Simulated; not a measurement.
**C4H10O2 (1,1-dimethoxyethane), step by step**

We compute a series of 8 runs (HF/STO-3G, UHF/STO-3G, HF/3-21G, HF/6-31G*) of C4H10O2. 

Program for the calculation: unnamed code.

## Step 1: Starting point

C4H10O2: 16 atoms, total charge 0, spin state singlet. SMILES: `COC(C)OC`. The coordinates come from a PBE0-D4/def2-TZVP relaxation. This is one conformer, not always the lowest. The run starts from this shape.

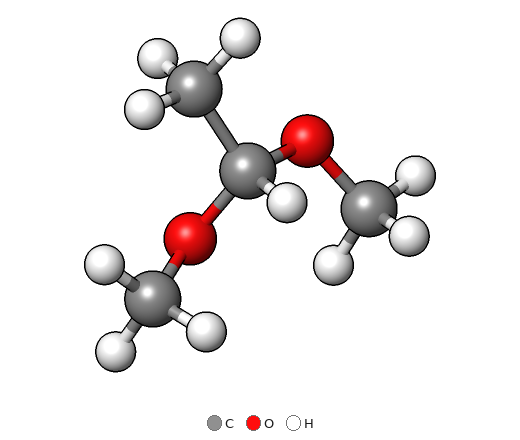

The structure, seen from a chosen angle (carbon grey, oxygen red, hydrogen white).

## Step 2: A geometry optimisation at HF/STO-3G (run 1)

input.yaml

```yaml
crystal:
  periodic: [false, false, false]
  atoms:
    - symbol: C
      position_ang: [-1.249920, -1.373920, 1.288030]
    - symbol: O
      position_ang: [-0.381610, -1.467760, 0.183790]
    - symbol: C
      position_ang: [0.307300, -0.299690, -0.085650]
    - symbol: C
      position_ang: [1.308980, -0.594470, -1.174330]
    - symbol: O
      position_ang: [-0.621540, 0.686550, -0.478240]
    - symbol: C
      position_ang: [-0.179780, 2.000770, -0.281090]
    - symbol: H
      position_ang: [-1.668520, -2.366950, 1.448710]
    - symbol: H
      position_ang: [-0.705240, -1.065850, 2.191130]
    - symbol: H
      position_ang: [-2.059890, -0.663450, 1.102740]
    - symbol: H
      position_ang: [0.814040, 0.058570, 0.832630]
    - symbol: H
      position_ang: [2.020630, -1.349850, -0.838550]
    - symbol: H
      position_ang: [0.781300, -0.966270, -2.053810]
    - symbol: H
      position_ang: [1.860630, 0.307190, -1.445310]
    - symbol: H
      position_ang: [0.117410, 2.174220, 0.762760]
    - symbol: H
      position_ang: [-1.011890, 2.661740, -0.524010]
    - symbol: H
      position_ang: [0.668120, 2.259170, -0.928800]
basis:
  gaussian:
    orbitals: STO-3G
hamiltonian:
  xc: hf
relax:
  f_tol: 0.002
output:
  orbitals: {seedname: orbitals}
```

Started as:

```console
$ dft run input.yaml --threads 1 --pin off --max-ram 3480MiB --events-out events.jsonl --progress --plain --runs-dir runs
```

The program printed:

```text
Warning: RAYON_NUM_THREADS=1 ignored (pool sized by the plan → 1); use --threads N
The last accepted step is kept in runs//last_step.txt (removed where the run ends without a failure and the disk answers)
[... 87 lines left out ...]
Total energy: -8248.77324413 eV, -303.1368255024 hartree
[... 16 lines left out ...]
Dipole moment:     0.213223     0.284088     0.211897 e Å
```

Run time: 14 s. Hardware: 1 thread of Arm Neoverse V2, shared host; peak memory 0.094 GiB.

Step by step:

| step | energy from the first frame kept (eV) | largest force (eV/Å) |
| --- | --- | --- |
| 1 | 0.0000 | 2.6382 |
| 2 | -0.1705 | 0.7005 |
| 3 | -0.1848 | 0.0815 |
| 4 | -0.1855 | 0.0377 |
| 5 | -0.1860 | 0.0390 |
| 6 | -0.1863 | 0.0315 |
| 7 | -0.1861 | 0.0582 |
| 8 | -0.1863 | 0.0031 |
| 9 | -0.1864 | 0.0048 |
| 10 | -0.1864 | 0.0118 |
| 11 | -0.1864 | 0.0051 |
| 12 | -0.1864 | 0.0014 |

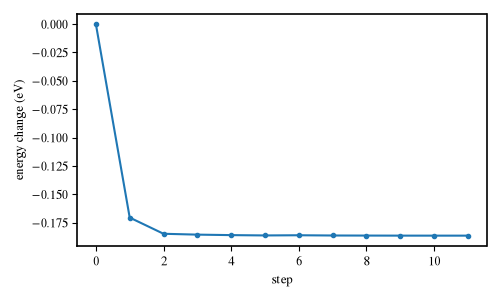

Energy along the run.

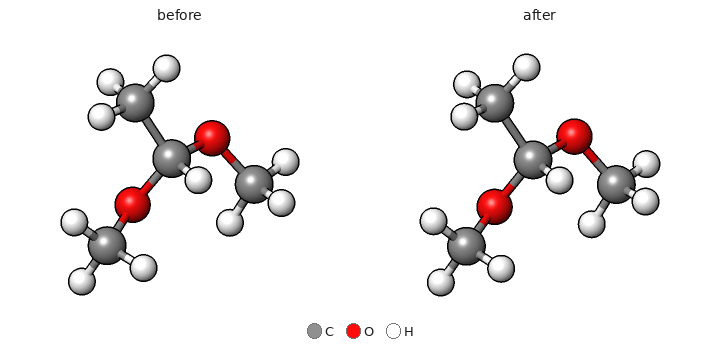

Before and after, at one scale.

After the run. Bond lengths: C1–O2 1.435 Å, O2–C3 1.431 Å, C3–C4 1.551 Å, C3–O5 1.440 Å, O5–C6 1.432 Å, C1–H7 1.091 Å, C1–H8 1.095 Å, C1–H9 1.093 Å, C3–H10 1.106 Å, C4–H11 1.085 Å, C4–H12 1.085 Å, C4–H13 1.085 Å, C6–H14 1.095 Å, C6–H15 1.092 Å, C6–H16 1.094 Å. Some angles: C1–O2–C3 110.6°, O2–C3–C4 106.5°, O2–C3–O5 107.6°, C4–C3–O5 112.7°, C3–O5–C6 111.2°, O2–C1–H7 107.1°, O2–C1–H8 111.7°, O2–C1–H9 112.2°, O2–C3–H10 110.4°, C4–C3–H10 109.6°.

## Step 3: Vibrational wavenumbers at HF/STO-3G (run 2)

input.yaml

```yaml
basis:
  gaussian: {orbitals: STO-3G}
crystal:
  periodic: [false, false, false]
  atoms:
    - {symbol: C, position_ang: [-1.254714, -1.397650, 1.313036]}
    - {symbol: O, position_ang: [-0.371020, -1.525791, 0.189816]}
    - {symbol: C, position_ang: [0.305143, -0.290616, -0.062843]}
    - {symbol: C, position_ang: [1.336320, -0.574627, -1.186020]}
    - {symbol: O, position_ang: [-0.687438, 0.677379, -0.451144]}
    - {symbol: C, position_ang: [-0.192948, 2.013099, -0.306171]}
    - {symbol: H, position_ang: [-1.740026, -2.365087, 1.452384]}
    - {symbol: H, position_ang: [-0.711082, -1.145618, 2.229570]}
    - {symbol: H, position_ang: [-2.025169, -0.639688, 1.148682]}
    - {symbol: H, position_ang: [0.831879, 0.054632, 0.846473]}
    - {symbol: H, position_ang: [1.990900, -1.382820, -0.876015]}
    - {symbol: H, position_ang: [0.818770, -0.868842, -2.093274]}
    - {symbol: H, position_ang: [1.939003, 0.303886, -1.390144]}
    - {symbol: H, position_ang: [0.135747, 2.221744, 0.717203]}
    - {symbol: H, position_ang: [-1.014501, 2.689444, -0.549108]}
    - {symbol: H, position_ang: [0.639156, 2.230558, -0.982448]}
total_charge: 0
hamiltonian: {xc: hf}
phonons: {temperatures: {t_min: 298.15, t_max: 298.15, t_step: 1}}
```

Started as:

```console
$ dft run input.yaml --threads 1 --pin off --max-ram 3480MiB --events-out events.jsonl --progress --plain --runs-dir runs
```

The program printed:

```text
Warning: RAYON_NUM_THREADS=1 ignored (pool sized by the plan → 1); use --threads N
[... 514 lines left out ...]
Total energy: -8248.77324019 eV, -303.1368253577 hartree
[... 16 lines left out ...]
Dipole moment:     0.213223     0.284089     0.211897 e Å
Vibrations: 69.31 121.34 178.19 197.43 213.55 310.92 348.28 446.26 579.88 599.50 986.32 1091.35 1227.25 1281.47 1292.00 1309.58 1314.01 1373.24 1393.33 1430.31 1463.70 1631.55 1635.58 1722.31 1751.17 1764.02 1802.87 1809.00 1815.95 1817.95 1823.90 1826.94 3519.52 3522.03 3523.27 3578.49 3684.34 3691.69 3716.40 3722.34 3763.87 3767.89 cm⁻¹, zero-point energy 4.532758 eV
```

Wall time 85 s (1 thread of Arm Neoverse V2, shared host); peak memory 0.091 GiB.

## Step 4: The doublet cation: a single-point energy at UHF/STO-3G (run 3)

job.yaml

```yaml
crystal:
  periodic: [false, false, false]
  atoms:
    - {symbol: C, position_ang: [-1.254714, -1.397650, 1.313036]}
    - {symbol: O, position_ang: [-0.371020, -1.525791, 0.189816]}
    - {symbol: C, position_ang: [0.305143, -0.290616, -0.062843]}
    - {symbol: C, position_ang: [1.336320, -0.574627, -1.186020]}
    - {symbol: O, position_ang: [-0.687438, 0.677379, -0.451144]}
    - {symbol: C, position_ang: [-0.192948, 2.013099, -0.306171]}
    - {symbol: H, position_ang: [-1.740026, -2.365087, 1.452384]}
    - {symbol: H, position_ang: [-0.711082, -1.145618, 2.229570]}
    - {symbol: H, position_ang: [-2.025169, -0.639688, 1.148682]}
    - {symbol: H, position_ang: [0.831879, 0.054632, 0.846473]}
    - {symbol: H, position_ang: [1.990900, -1.382820, -0.876015]}
    - {symbol: H, position_ang: [0.818770, -0.868842, -2.093274]}
    - {symbol: H, position_ang: [1.939003, 0.303886, -1.390144]}
    - {symbol: H, position_ang: [0.135747, 2.221744, 0.717203]}
    - {symbol: H, position_ang: [-1.014501, 2.689444, -0.549108]}
    - {symbol: H, position_ang: [0.639156, 2.230558, -0.982448]}
basis:
  gaussian:
    orbitals: STO-3G
magnetization:
  spin_polarized: true
  initial_magnetization: 1
total_charge: 1
hamiltonian:
  xc: hf
```

Started as:

```console
$ dft run job.yaml --threads 1 --pin off --max-ram 3480MiB --events-out events.jsonl --progress --plain --runs-dir runs
```

The program printed:

```text
Warning: RAYON_NUM_THREADS=1 ignored (pool sized by the plan → 1); use --threads N
Functional definition: HF
  name "HF"
  exchange = exact_x
  correlation = 0
576 factors; integrals over basis functions are off by at most 4.4e-5 eV
mean field evaluation 1: about -8237.0071 eV, gradient 2.3e1 eV
mean field evaluation 2: about -8237.4087 eV, gradient 2.3e1 eV
mean field evaluation 4: about -8241.9419 eV, gradient 4.0e0 eV
mean field evaluation 8: about -8242.4527 eV, gradient 1.3e-1 eV
mean field evaluation 16: about -8242.0263 eV, gradient 4.3e0 eV
mean field evaluation 32: about -8241.4074 eV, gradient 8.6e0 eV
mean field -8242.44714677 eV, -302.9043457126 hartree, gradient 1.1e-5 eV, S^2 0.759297; 1 other end points of the search recorded, 0 dependent functions left out
reference -8242.44714677 eV, -302.9043457126 hartree; 25, 24 occupied and 15, 16 virtual orbitals, 576 factors
Total energy: -8242.44714677 eV, -302.9043457126 hartree
```

Run time: 0.66 s. Hardware: 1 thread of Arm Neoverse V2, shared host; peak memory 0.09 GiB.

Runs 4 to 7 aren't shown in full; the table further down has their settings and results.

## Step 5: The harmonic vibrations at HF/6-31G(d) (Cartesian functions) (run 8)

in.yaml

```yaml
crystal:
  periodic: [false, false, false]
  atoms:
    - symbol: C
      position_ang: [-1.251130, -1.366139, 1.287451]
    - symbol: O
      position_ang: [-0.360777, -1.445882, 0.211128]
    - symbol: C
      position_ang: [0.328796, -0.291038, -0.078853]
    - symbol: C
      position_ang: [1.308280, -0.612867, -1.189372]
    - symbol: O
      position_ang: [-0.584548, 0.692876, -0.464027]
    - symbol: C
      position_ang: [-0.188180, 2.014146, -0.263544]
    - symbol: H
      position_ang: [-1.635372, -2.362923, 1.452113]
    - symbol: H
      position_ang: [-0.743771, -1.031340, 2.190338]
    - symbol: H
      position_ang: [-2.072157, -0.694317, 1.073603]
    - symbol: H
      position_ang: [0.856218, 0.056008, 0.813048]
    - symbol: H
      position_ang: [1.992527, -1.390202, -0.870258]
    - symbol: H
      position_ang: [0.759679, -0.960053, -2.056314]
    - symbol: H
      position_ang: [1.884233, 0.263377, -1.465860]
    - symbol: H
      position_ang: [0.054654, 2.202989, 0.780225]
    - symbol: H
      position_ang: [-1.019858, 2.643475, -0.547553]
    - symbol: H
      position_ang: [0.671426, 2.281888, -0.872125]
basis:
  gaussian:
    orbitals: "6-31G*"
hamiltonian:
  xc: hf
phonons:
  temperatures: {t_min: 298.15, t_max: 298.15, t_step: 1}
```

Started as:

```console
$ dft run in.yaml --threads 1 --pin off --max-ram 3480MiB --events-out events.jsonl --progress --plain --runs-dir runs
```

The program printed:

```text
Warning: RAYON_NUM_THREADS=1 ignored (pool sized by the plan → 1); use --threads N
[... 511 lines left out ...]
Total energy: -8353.67945338 eV, -306.9920575844 hartree
[... 16 lines left out ...]
Dipole moment:     0.174976     0.323637     0.260348 e Å
Vibrations: 75.40 116.47 182.32 208.55 246.03 298.51 352.79 433.26 569.71 600.45 919.51 1012.92 1157.00 1219.19 1235.90 1276.14 1295.56 1298.79 1302.67 1362.21 1391.34 1530.80 1554.19 1584.41 1626.49 1627.30 1638.10 1642.81 1645.62 1652.26 1664.39 1666.38 3134.17 3184.37 3189.77 3221.72 3235.98 3276.51 3288.19 3304.34 3308.57 3316.92 cm⁻¹, zero-point energy 4.144050 eV
```

Wall time 3.6 min (1 thread of Arm Neoverse V2, shared host); peak memory 0.24 GiB.

## Step 6: Overview of the runs

```
run                            level         task  walk f tol  partner  energy (Eh)  dipole moment (D)  wall time
  1                        HF/STO-3G     optimise       0.002     base  -303.136826               1.99       14 s
  2                        HF/STO-3G  frequencies           –     base  -303.136825               1.99       85 s
  3                       UHF/STO-3G       energy           –   cation  -302.904346                  –     0.66 s
  4                       UHF/STO-3G     optimise           –   cation  -302.928263                  –       32 s
  5                         HF/3-21G     optimise       0.002     base  -305.296357               2.58       11 s
  6                         HF/3-21G  frequencies           –     base  -305.296353               2.58       79 s
  7  HF/6-31G* (Cartesian functions)     optimise       0.002     base  -306.992057               2.16       23 s
  8  HF/6-31G* (Cartesian functions)  frequencies           –     base  -306.992058               2.16    3.6 min
```

## Step 7: Summary of results

```
                                                               quantity          value
                                         run 8, HF/6-31G*: total energy  -306.99206 Eh
                                        run 8, HF/6-31G*: dipole moment         2.16 D
                             run 8, HF/6-31G*: largest force on an atom     0.002 eV/Å
                           run 8, HF/6-31G*: lowest harmonic wavenumber        75 cm⁻¹
                          run 8, HF/6-31G*: highest harmonic wavenumber      3317 cm⁻¹
                                    run 8, HF/6-31G*: zero-point energy   399.8 kJ/mol
                     vertical ionisation energy (to the doublet cation)       6.326 eV
adiabatic ionisation energy (to the doublet cation, no zero-point term)       5.675 eV
```

What this shows: The vertical ionisation energy comes to 6.33 eV (610 kJ/mol). In a minimal basis such a difference can be off by several eV, whatever the method. The adiabatic ionisation energy (to the doublet cation, no zero-point term) is 5.68 eV (131 kcal/mol). In runs 1, 2, 3, 4 the basis is minimal, so the values are rough. All runs together took 7.7 min, the longest 3.6 min.
